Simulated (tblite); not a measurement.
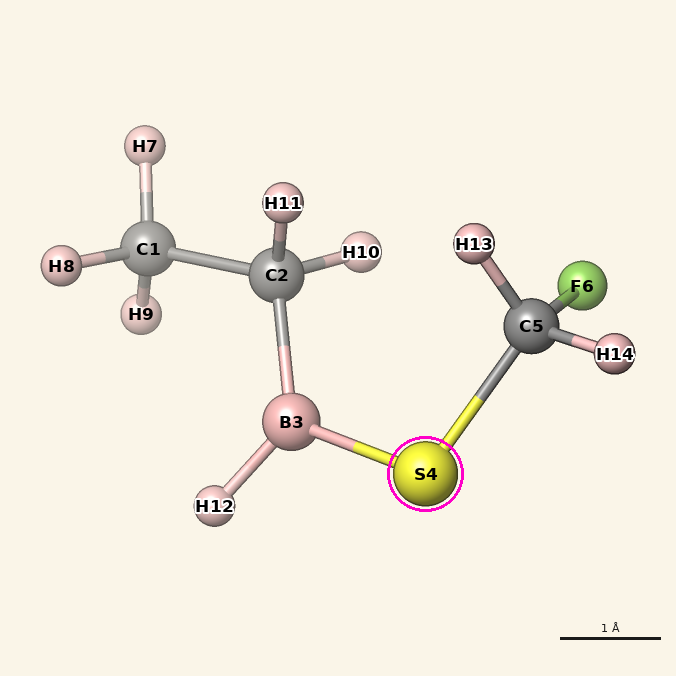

Orthographic view. Depth is shown by fading: the farther an atom, the more it takes the colour of the background. The geometry was computed by an optimisation with GFN2-xTB. A GFN2-xTB frequency run at this geometry shows a minimum.

Question: Name the neighbours of the circled atom.

Answer: The circled atom is S4; it is bonded to B3, C5.

Question: What is the shortest path along bonds from the circled atom to H10?

Answer: S4–B3–C2–H10, 3 bonds; through space the two are 3.21 Å apart.

Question: Of C5 and F6, which is nearer the viewer?

Answer: C5; the bond to F6 points away from the viewer, so it looks shorter than its 1.36 Å.

Question: Which atom is farthest from the viewer?

Answer: H9, 2.1 Å behind the mean position.

Time and hardware: the GFN2-xTB harmonic vibrations run behind this (14 atoms in its input) took 0.8 s of wall time on one thread of Intel Xeon at 2.5 GHz, with a peak memory of 0.18 GiB. The host was shared, so the time is rough.
